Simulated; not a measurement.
# The 1T-NiS2 monolayer under a gate

Aim: charge, voltage and capacitance of the 1T-NiS2 monolayer in a field-effect set-up.

Main program and level: unnamed code; plane-wave DFT, PBE-D3(BJ), built-in PAW, in the first sound run; inputs show where later runs differ.

**1. Set-up**

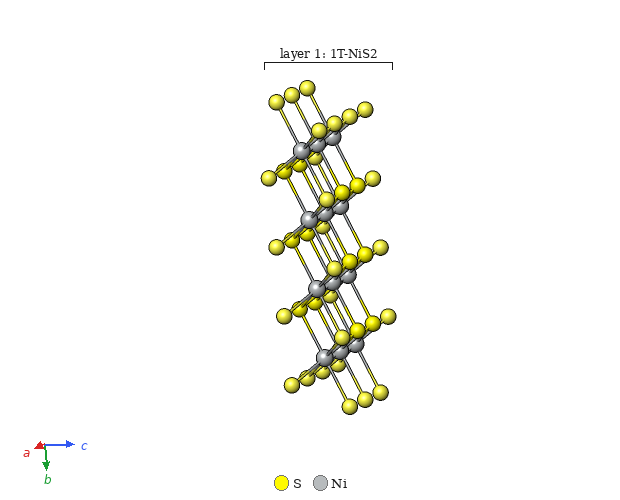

Start, viewed from the side, with the c axis across the page; sulfur yellow, nickel light grey. 2×3×1 cells are drawn. Some periodic images of atoms are drawn too.

The cell holds 3 atoms: 2 S and 1 Ni. Its edges and angles: a = 3.350 Å, b = 3.350 Å, c = 35.037 Å, α = 90.0°, β = 90.0°, γ = 120.0°. Vacuum lies along c.

**2. Relaxing the slab**

The starting cell is a guess, so the in-plane lattice and the atoms are relaxed first, with the slab cut off from its images along the normal.

input.yaml reads:

```yaml
crystal:
  lattice:
    - [3.35, 0.0, 0.0]
    - [-1.675, 2.9011851027, 0.0]
    - [0.0, 0.0, 35.0374127393]
  atoms:
    - { symbol: S, position: [0.6666666667, 0.3333333333, 0.4709251828] }
    - { symbol: Ni, position: [0.0, 0.0, 0.5] }
    - { symbol: S, position: [0.3333333333, 0.6666666667, 0.5290748172] }
  periodic: [true, true, false]
kpoints:
  mp_grid: { grid: [12, 12, 1] }
hamiltonian:
  xc: pbe
  dispersion: d3bj
scf:
  occupations: { method: fermi_dirac, width: 0.05 }
  convergence: { dr2_threshold: 1.0e-09 }
relax:
  f_tol: 0.004
  max_steps: 90
  cell: {}
output:
  write_potential: true
  write_density: true
  volumetric_format: npy
```

On the command line:

```
$ dft run input.yaml --threads 4 --pin off --max-ram 8192MiB --backend cpu --events-out ev --progress --plain --runs-dir out
```

Numbers of over 12 decimals in the logs are rounded to 6 here.

Output:

```text
Warning: relax.cell: scf.convergence.dr2_threshold = 1e-9 eV is looser than the 2.0704032981e-10 eV advised for a relaxation that steers and ends on the stress (1e-10 eV for each atom of the cell: 3, times the square of relax.cell.stress_2d_tol = 0.05 N/m over 12.0 Å (the atoms' height at the walk's start and 5 Å past either face), 4.154e-2 GPa, over a crystal's default 0.05). What an SCF threshold leaves in a stress goes as its square root, and in the free energy as the threshold itself, and one threshold admits the most on a small cell: [figures from the program's tests cut] Set scf.convergence.dr2_threshold to 2.0704032981e-10 eV or tighter. [rest of the remark cut]
Engine: dft, aarch64-unknown-linux-gnu
Pseudopotentials: kind: paw
Pseudopotential: S, paw, valence charge 6, recommended cutoff 420 eV (normal), S.paw
Pseudopotential: Ni, paw, valence charge 18, recommended cutoff 420 eV (normal), Ni.paw
Functional definition: PBE
  parameter kappa = 0.804
  parameter beta = 0.066725
  exchange = pbe_x(kappa = kappa, mu = beta*pi^2/3)
  correlation = pbe_c(beta = beta)
Crystal: 3 atoms, lattice volume = 340.528 Å³
Basis set: ecut = 420 eV, 6753 PW (Γ), exchange–correlation on 48×48×480 points (8 copies of the dense FFT grid, shifted against one another)
Bands: 19, of which v1, the nominal top of the filled ones, is band 15 counted from 1 (14 counted from 0)
Symmetry: 12 space group operations
Space group: P-3m1 (ITA 164), of the structure as read, at distance tolerance 7.0e-5 Å
k-points: 19 of 144
Non-local potential: S, projectors of the file, l = 0: 2, l = 1: 2, l = 2: 2
Non-local potential: Ni, projectors of the file, l = 0: 3, l = 1: 2, l = 2: 3, l = 3: 1
PAW form: soft (Blöchl's): semilocal exchange-correlation on the pseudo side does not see the compensation charge
PAW one-centre angular grid: S, 110 points (default); XC on 64 Gauss nodes
PAW one-centre angular grid: Ni, 590 points (default); XC on 64 Gauss nodes
Initial density: superposition of atomic densities (neutral atoms: chi_scale 0, normalization atom), corrected by the library's trained network
Initial wavefunctions: pseudopotential atomic-orbital guess
Functional: x = pbe(κ = 0.804, μ = 0.219515), c = pbe(β = 0.066725)
SCF iter   1: F=—  HF=-7644.989290 eV  |F-HF|=—  |Δ(HF+E_count)|=         —  Δρ=2.65e-3  dr2=1.68e-2  ethr=1.77e-3  ⟨swp⟩=13.8  Hψ=3288  notcnv=0
preconditioner: auto → Resta (q_TF=auto, 1.820 Å⁻¹)  ε∞=2.1  [insulator: Δε(μ)=0.510 eV  Ē_g=9.020 eV  σ=0.050 eV  W_gap=0.99  n_scr=20 (ndim 8)  ℏωp=9.4 eV  f_vac=0.827  D(μ)=0.03/eV (n_scr^D=0)  ε∞_Penn≈2.1  vacuum switching on, ρ_ref=5.9e-3 e/Å³]
SCF iter   2: F=—  HF=-7644.997308 eV  |F-HF|=—  |Δ(HF+E_count)|=   8.02e-3  Δρ=6.19e-3  dr2=1.00e-1  ethr=5.60e-5  ⟨swp⟩=3.4  Hψ=1115  notcnv=0
preconditioner: auto → LDOS  [insulator: Δε(μ)=0.420 eV  Ē_g=9.060 eV  σ=0.050 eV  W_gap=0.97  n_scr=20 (ndim 8)  ℏωp=9.4 eV  f_vac=0.828  D(μ)=0.07/eV (n_scr^D=2)  ε∞_Penn≈2.1  β→1.0]
SCF iter   3: F=—  HF=-7644.989151 eV  |F-HF|=—  |Δ(HF+E_count)|=   8.16e-3  Δρ=2.13e-3  dr2=1.17e-2  ethr=5.60e-5  ⟨swp⟩=3.2  Hψ=773  notcnv=0
SCF iter   4: F=—  HF=-7644.987910 eV  |F-HF|=—  |Δ(HF+E_count)|=   1.24e-3  Δρ=1.35e-4  dr2=4.49e-5  ethr=3.91e-5  ⟨swp⟩=2.7  Hψ=627  notcnv=0
SCF iter   5: F=—  HF=-7644.987973 eV  |F-HF|=—  |Δ(HF+E_count)|=   6.25e-5  Δρ=1.08e-4  dr2=2.32e-5  ethr=1.50e-7  ⟨swp⟩=3.4  Hψ=913  notcnv=0
SCF iter   6: F=—  HF=-7644.987964 eV  |F-HF|=—  |Δ(HF+E_count)|=   8.48e-6  Δρ=5.00e-5  dr2=4.73e-6  ethr=7.72e-8  ⟨swp⟩=2.7  Hψ=606  notcnv=0
SCF iter   7: F=—  HF=-7644.987958 eV  |F-HF|=—  |Δ(HF+E_count)|=   6.39e-6  Δρ=1.65e-5  dr2=5.14e-7  ethr=1.58e-8  ⟨swp⟩=2.5  Hψ=656  notcnv=0
SCF iter   8: F=—  HF=-7644.987928 eV  |F-HF|=—  |Δ(HF+E_count)|=   3.01e-5  Δρ=2.47e-6  dr2=1.34e-8  ethr=1.71e-9  ⟨swp⟩=3.0  Hψ=778  notcnv=0
SCF iter   9: F=-7644.987928 eV  HF=-7644.987928 eV  |F-HF|=6.80e-10  |Δ(HF+E_count)|=   3.91e-9  Δρ=1.40e-7  dr2=7.19e-11  ethr=3.33e-12  ⟨swp⟩=10.9  Hψ=3601  notcnv=0
SCF 1 converged in 9 iterations: F = -7644.987928 eV  dr2 = 7.19e-11
  greatest PAW one-centre occupation: 1.000 electrons in one spin orbital (limit 2), on the Ni atom at site 1 (counted from 0), in its partial waves of l = 1
relax step   1: F+E_penalty+E_count = -7644.98792786 eV  Δ(F+E_penalty+E_count) = +0.000e0 eV  max|allowed force component| = 1.949e0 eV/Å  Δτ_max = 0.0000 Å  P = +4.377 N/m  Ω = 340.528 Å³  fix = [c, alpha, beta]  reactions: c +0.000 N/m  (9 SCF iters, accepted)
Crystal: 3 atoms, lattice volume = 332.223 Å³
Basis set: ecut = 420 eV, 6597 PW (Γ), exchange–correlation on 48×48×480 points (8 copies of the dense FFT grid, shifted against one another)
Initial density: handed on by an earlier stage of this run
Initial wavefunctions: those handed on with the density
iter 1 solved again at ethr=1.23e-4 eV; its pass at ethr=3.10e-3 eV (dr2=3.68e-2 eV) is discarded
SCF iter   1: F=—  HF=-7645.254906 eV  |F-HF|=—  |Δ(HF+E_count)|=         —  Δρ=5.78e-3  dr2=3.77e-2  ethr=1.23e-4  ⟨swp⟩=3.2  Hψ=2967  notcnv=0
preconditioner: auto → Resta (q_TF=auto, 1.827 Å⁻¹)  ε∞=2.2  [insulator: Δε(μ)=0.694 eV  Ē_g=8.772 eV  σ=0.050 eV  W_gap=1.00  n_scr=20 (ndim 8)  ℏωp=9.6 eV  f_vac=0.821  D(μ)=0.00/eV (n_scr^D=0)  ε∞_Penn≈2.2  vacuum switching on, ρ_ref=5.6e-3 e/Å³]
SCF iter   2: F=—  HF=-7645.264800 eV  |F-HF|=—  |Δ(HF+E_count)|=   9.89e-3  Δρ=8.33e-3  dr2=1.68e-1  ethr=1.23e-4  ⟨swp⟩=2.3  Hψ=617  notcnv=0  recentre
SCF iter   3: F=—  HF=-7645.252911 eV  |F-HF|=—  |Δ(HF+E_count)|=   1.19e-2  Δρ=4.70e-3  dr2=4.02e-2  ethr=1.23e-4  ⟨swp⟩=3.8  Hψ=952  notcnv=0
SCF iter   4: F=—  HF=-7645.248528 eV  |F-HF|=—  |Δ(HF+E_count)|=   4.38e-3  Δρ=1.90e-3  dr2=3.25e-3  ethr=1.23e-4  ⟨swp⟩=2.5  Hψ=505  notcnv=0
SCF iter   5: F=—  HF=-7645.248712 eV  |F-HF|=—  |Δ(HF+E_count)|=   1.84e-4  Δρ=1.13e-3  dr2=2.79e-3  ethr=1.08e-5  ⟨swp⟩=3.0  Hψ=734  notcnv=0
SCF iter   6: F=—  HF=-7645.248412 eV  |F-HF|=—  |Δ(HF+E_count)|=   3.00e-4  Δρ=2.99e-4  dr2=1.47e-4  ethr=9.30e-6  ⟨swp⟩=1.5  Hψ=410  notcnv=0
SCF iter   7: F=—  HF=-7645.248401 eV  |F-HF|=—  |Δ(HF+E_count)|=   1.12e-5  Δρ=2.65e-5  dr2=1.59e-6  ethr=4.91e-7  ⟨swp⟩=2.8  Hψ=719  notcnv=0
SCF iter   8: F=—  HF=-7645.248370 eV  |F-HF|=—  |Δ(HF+E_count)|=   3.11e-5  Δρ=3.88e-6  dr2=4.78e-8  ethr=5.30e-9  ⟨swp⟩=3.3  Hψ=770  notcnv=0
SCF iter   9: F=—  HF=-7645.248370 eV  |F-HF|=—  |Δ(HF+E_count)|=   5.34e-8  Δρ=9.13e-7  dr2=1.50e-9  ethr=1.59e-10  ⟨swp⟩=3.2  Hψ=798  notcnv=0
[...]
SCF iter   1: F=—  HF=-7645.267660 eV  |F-HF|=—  |Δ(HF+E_count)|=         —  Δρ=1.37e-3  dr2=2.11e-3  ethr=6.98e-6  ⟨swp⟩=3.7  Hψ=2794  notcnv=0
preconditioner: auto → Resta (q_TF=auto, 1.828 Å⁻¹)  ε∞=2.2  [insulator: Δε(μ)=0.516 eV  Ē_g=8.661 eV  σ=0.050 eV  W_gap=0.99  n_scr=20 (ndim 8)  ℏωp=9.6 eV  f_vac=0.820  D(μ)=0.02/eV (n_scr^D=0)  ε∞_Penn≈2.2  vacuum switching on, ρ_ref=5.4e-3 e/Å³]
SCF iter   2: F=—  HF=-7645.267569 eV  |F-HF|=—  |Δ(HF+E_count)|=   9.05e-5  Δρ=1.33e-3  dr2=3.76e-3  ethr=6.98e-6  ⟨swp⟩=2.2  Hψ=493  notcnv=0
SCF iter   3: F=—  HF=-7645.268310 eV  |F-HF|=—  |Δ(HF+E_count)|=   7.40e-4  Δρ=2.08e-3  dr2=1.18e-2  ethr=6.98e-6  ⟨swp⟩=3.2  Hψ=770  notcnv=0  recentre
SCF iter   4: F=—  HF=-7645.267195 eV  |F-HF|=—  |Δ(HF+E_count)|=   1.11e-3  Δρ=1.87e-4  dr2=5.54e-5  ethr=6.98e-6  ⟨swp⟩=2.8  Hψ=650  notcnv=0
SCF iter   5: F=—  HF=-7645.267228 eV  |F-HF|=—  |Δ(HF+E_count)|=   3.27e-5  Δρ=6.61e-5  dr2=1.14e-5  ethr=1.85e-7  ⟨swp⟩=3.3  Hψ=766  notcnv=0
SCF iter   6: F=—  HF=-7645.267231 eV  |F-HF|=—  |Δ(HF+E_count)|=   3.21e-6  Δρ=6.98e-6  dr2=1.59e-7  ethr=3.79e-8  ⟨swp⟩=2.3  Hψ=567  notcnv=0
SCF iter   7: F=—  HF=-7645.267203 eV  |F-HF|=—  |Δ(HF+E_count)|=   2.82e-5  Δρ=1.61e-6  dr2=8.67e-9  ethr=5.30e-10  ⟨swp⟩=3.4  Hψ=841  notcnv=0
SCF iter   8: F=—  HF=-7645.267203 eV  |F-HF|=—  |Δ(HF+E_count)|=   2.10e-8  Δρ=6.24e-7  dr2=1.12e-9  ethr=2.89e-11  ⟨swp⟩=3.2  Hψ=727  notcnv=0
SCF iter   9: F=-7645.267203 eV  HF=-7645.267203 eV  |F-HF|=2.33e-10  |Δ(HF+E_count)|=   1.74e-9  Δρ=1.67e-7  dr2=8.12e-11  ethr=3.33e-12  ⟨swp⟩=10.6  Hψ=2643  notcnv=0
SCF 3 converged in 9 iterations: F = -7645.267203 eV  dr2 = 8.12e-11
relax step   3: F+E_penalty+E_count = -7645.26720290 eV  Δ(F+E_penalty+E_count) = -1.883e-2 eV  max|allowed force component| = 5.998e-2 eV/Å  Δτ_max = 0.0353 Å  P = +0.467 N/m  Ω = 331.864 Å³  energy of the carried Pulay correction = +2.100e-4 eV  fix = [c, alpha, beta]  reactions: c +0.000 N/m  (9 SCF iters, accepted)
[...]
relax step   4: F+E_penalty+E_count = -7645.26792600 eV  Δ(F+E_penalty+E_count) = -7.231e-4 eV  max|allowed force component| = 4.022e-3 eV/Å  Δτ_max = 0.0016 Å  P = +0.102 N/m  Ω = 333.156 Å³  energy of the carried Pulay correction = +1.784e-4 eV  fix = [c, alpha, beta]  reactions: c +0.000 N/m  (7 SCF iters, accepted)
[...]
relax step   5: F+E_penalty+E_count = -7645.26796003 eV  Δ(F+E_penalty+E_count) = -3.404e-5 eV  max|allowed force component| = 4.585e-4 eV/Å  Δτ_max = 0.0008 Å  P = +0.009 N/m  Ω = 333.647 Å³  energy of the carried Pulay correction = +1.663e-4 eV  fix = [c, alpha, beta]  reactions: c +0.000 N/m  (7 SCF iters, accepted)
Initial wavefunctions: pseudopotential atomic-orbital guess (no wavefunctions were taken with the density)
iter 1 solved again at ethr=4.20e-7 eV; its pass at ethr=3.10e-3 eV (dr2=1.26e-4 eV) is discarded
SCF iter   1: F=—  HF=-7645.267838 eV  |F-HF|=—  |Δ(HF+E_count)|=         —  Δρ=5.74e-6  dr2=1.84e-8  ethr=4.20e-7  ⟨swp⟩=5.3  Hψ=4708  notcnv=0
eigensolver tolerance schedule: the retry pair's looser diagonalisation over-reported the residual by 6831.43 of it (diagonalisation noise at 12.40 of the residual, at the tolerance the schedule requests for it); recorded, not acted on — ethr = c·dr2/N_el stays at c = 1.0e-1
preconditioner: auto → Resta (q_TF=auto, 1.826 Å⁻¹)  ε∞=2.2  [insulator: Δε(μ)=0.526 eV  Ē_g=8.635 eV  σ=0.050 eV  W_gap=0.99  n_scr=20 (ndim 8)  ℏωp=9.5 eV  f_vac=0.821  D(μ)=0.02/eV (n_scr^D=0)  ε∞_Penn≈2.2  vacuum switching on, ρ_ref=5.4e-3 e/Å³]
SCF iter   2: F=—  HF=-7645.267835 eV  |F-HF|=—  |Δ(HF+E_count)|=   2.73e-6  Δρ=1.02e-5  dr2=2.56e-7  ethr=6.15e-11  ⟨swp⟩=5.8  Hψ=1407  notcnv=0
SCF iter   3: F=—  HF=-7645.267835 eV  |F-HF|=—  |Δ(HF+E_count)|=   1.67e-7  Δρ=2.62e-5  dr2=1.83e-6  ethr=6.15e-11  ⟨swp⟩=3.2  Hψ=818  notcnv=0  recentre
SCF iter   4: F=—  HF=-7645.267835 eV  |F-HF|=—  |Δ(HF+E_count)|=   1.75e-7  Δρ=1.09e-6  dr2=1.59e-9  ethr=6.15e-11  ⟨swp⟩=3.1  Hψ=826  notcnv=0
SCF iter   5: F=-7645.267835 eV  HF=-7645.267835 eV  |F-HF|=4.58e-10  |Δ(HF+E_count)|=  8.84e-10  Δρ=4.08e-7  dr2=1.99e-10  ethr=3.33e-12  ⟨swp⟩=15.6  Hψ=3313  notcnv=0
SCF 6 converged in 5 iterations: F = -7645.267835 eV  dr2 = 1.99e-10
relax step   6: F+E_penalty+E_count = -7645.26783495 eV  Δ(F+E_penalty+E_count) = +1.251e-4 eV  max|allowed force component| = 3.718e-4 eV/Å  Δτ_max = 0.0000 Å  P = +0.007 N/m  Ω = 333.647 Å³  fix = [c, alpha, beta]  reactions: c +0.000 N/m  stress off target by 7.18e-3 N/m on what of the cell is left free  SCF on the basis re-selected at this cell (its energy is not comparable with the rows above)  (5 SCF iters)
basis re-selected at this cell: Δ(F+E_penalty+E_count) = +1.251e-4 eV, ΔP = -0.002 N/m vs the last step (what re-selecting the basis moved, of the pressure what is left beyond the Pulay correction that the steps carried, after the strain that the cell walked since its last selection, with what the two solves' SCF thresholds leave and, on support functions, any second-order correction that the steps lacked; it is no m [...]
WARN: The output density's exchange-correlation potential varies sharply where the density is thin. Do not read a vacuum level from v_tot or v_xc, or from such a field of the output density. On a cell that repeats whose density bears no net charge and no dipole along the vacuum's axis use v_es (v_loc + v_h of the components); under efield.dipole_correction with no amplitude use v_es + v_field, which holds any externa [...]
SCF converged after 5 iterations
Free energy (F): -7645.267835 eV
Harris-Foulkes:  -7645.267835 eV  (|F-HF|=4.58e-10)
Internal energy: -7645.267553 eV  (E = F + TS)
E sigma→0 (E₀):  -7645.267694 eV
Entropy (-TS):   -0.000282 eV (-0.094 meV/atom)
Fermi energy:    -5.497309 eV
--- Per-component energies (eV) ---
  E_band       = -872.941964
  E_kinetic    = 494.131127
  E_local      = -71023.558869  (includes V_loc(G=0)·N_el)
  E_nonlocal   = 687.296128
  E_hartree    = 34889.692967
  E_xc         = -278.798686
  E_vxc        = -283.953412  (∫ρ·V_xc dr)
  E_paw        = -2825.443536  (= ΣΔE_a)
  E_vpaw       = -526.242163  (= ΣTr[D̂ρ^β])
  E_aug_tail   = 0.000544  (compensation charges beyond the density's cutoff)
  E_ewald      = 30412.136558
  E_disp       = -0.723786  (pairwise vdW)
  E_smearing   = -0.000282  (= −TS)
  E_closure    = -0.000000  (closes the sum)
  Σ components = -7645.267835   (vs F -7645.267835, Δ=0.00e0)
--- Forces (eV/Å), atoms counted from 1 ---
  atom   1  S     -0.00000000     0.00000000     0.00037176
  atom   2  Ni     0.00000000     0.00000000     0.00000000
  atom   3  S     -0.00000000     0.00000000    -0.00037176
  max |Σ_I F_I| component: 2.31e-18 eV/Å
--- 2D stress c σ (N/m, compression-positive) ---
        0.007184       0.000000       0.000000
       -0.000000       0.007184      -0.000000
        0.000000      -0.000000       0.000000
  P = ½ c Tr σ = 0.0072 N/m
--- Band table (eV; the first three rows and the last of 19) ---
  k-point 0: bands = [... 11 lower, -7.1560, -6.5891, -5.7315, -5.7315, -3.8556, -3.8556, -0.5805, -0.4342]
  k-point 1: bands = [... 11 lower, -7.2533, -6.4570, -6.0268, -5.8159, -4.2283, -3.9149, -0.4406, -0.3051]
  k-point 2: bands = [... 11 lower, -7.5422, -6.5385, -6.1652, -6.0847, -4.9498, -4.0164, -0.0728, 0.0248]
  k-point 18: bands = [... 11 lower, -8.7826, -8.0328, -7.2083, -7.2083, -4.9234, -4.9234, 1.1871, 2.8882]
  the weakly bound empty levels are not read free of the cell's end (no_gap_told)
--- Relaxed structure (5 steps of the walk, 5 accepted, 1 SCFs on fresh bases) ---
  F+E_penalty+E_count = -7645.26783495 eV   max|allowed force component| = 3.718e-4 eV/Å   (the final SCF, on the basis selected at the relaxed cell)
  cell:  # Å, volume = 333.6469 Å³
    - [3.315983, 0, 0]
    - [-1.657991, 2.871725, 0]
    - [0, 0, 35.0374127393]
  atoms:
    - { symbol: S, position: [0.666667, 0.333333, 0.466331] }
    - { symbol: Ni, position: [0, 0, 0.500000] }
    - { symbol: S, position: [0.333333, 0.666667, 0.533669] }
```

Run time: 13 s. Hardware: 4 threads of Arm Neoverse V1, shared host; peak memory 0.66 GiB.

This run has no spin polarisation, although Ni can carry a moment.

Step by step:

```
step  energy less that of the first step (eV)  largest force component (eV/Å)  volume (Å³)
   1                                   0.0000                          1.9490       340.53
   2                                  -0.2604                          0.4965       332.22
   3                                  -0.2793                          0.0600       331.86
   4                                  -0.2800                          0.0040       333.16
   5                                  -0.2800                          0.0005       333.65
  6*                                  -0.2799                          0.0004       333.65
```

Relaxation steps marked * repeat the geometry before them on a plane-wave basis chosen anew for their cell, so energy and pressure can jump there.

Forces are held to the 12 operations that the run works with; a distortion that breaks them can't arise in this run.

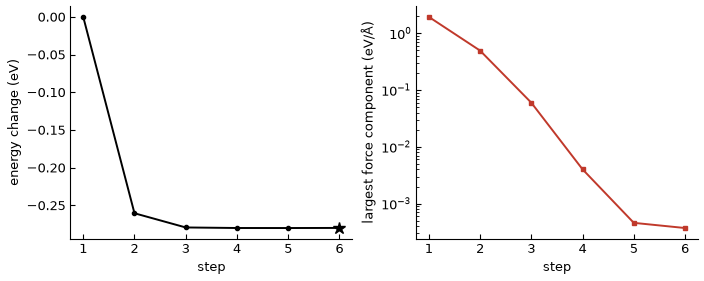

Energy and largest force along the relaxation. Stars mark steps on a basis chosen anew.

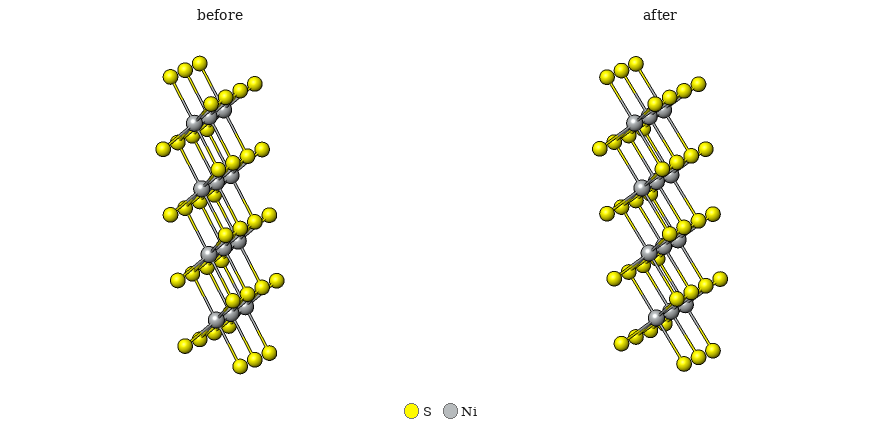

The structure before and after the relaxation, drawn at the same scale.

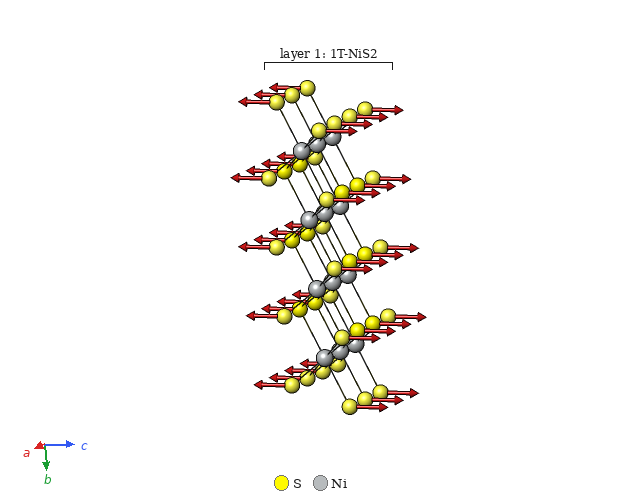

Displacements in the relaxation, exaggerated, measured against the changing cell; the longest in the cell stands for 0.16 Å. 2×3×1 cells are drawn. Some periodic images of atoms are drawn too.

```csv
cell as run,before,after,change
a (Å),3.350,3.316,-1.0 %
b (Å),3.350,3.316,-1.0 %
```

The atoms that moved most (Å, along periodic axes as changes of fractional coordinates times the final cell, across vacuum about the mean position):

| atom | dx | dy | dz | length |
| --- | --- | --- | --- | --- |
| S1 | 0.000 | 0.000 | -0.161 | 0.161 |
| S3 | 0.000 | 0.000 | 0.161 | 0.161 |

The relaxed structure:

```xyz
3
Lattice="3.3160 0.0000 0.0000 -1.6580 2.8717 0.0000 0.0000 0.0000 35.0374" Properties=species:S:1:pos:R:3
S     1.6580    0.9572   16.3390
Ni    0.0000    0.0000   17.5187
S     0.0000    1.9145   18.6984
```

Numbers from this step:

| Quantity | Value |
| --- | --- |
| energy at zero smearing | -7645.2677 eV |

The lattice constant a goes from 3.350 to 3.316 Å.

(Continued in part 2 of 4.)

[Logs are printed without paths, hosts, clocks, repeated set-up lines and the standing remarks that a program may print on its own settings, such as how far it seeks lower states.]

[Hosts, paths, dates, database ids (printed as entryN), source tags and the programs' standing remarks are cut or masked in the printed files.]

[Maps of the electrostatic potential energy from the program leave out the sawtooth potential of an applied field or a dipole correction, so their vacuum need not be flat; planar profiles and work functions include it.]
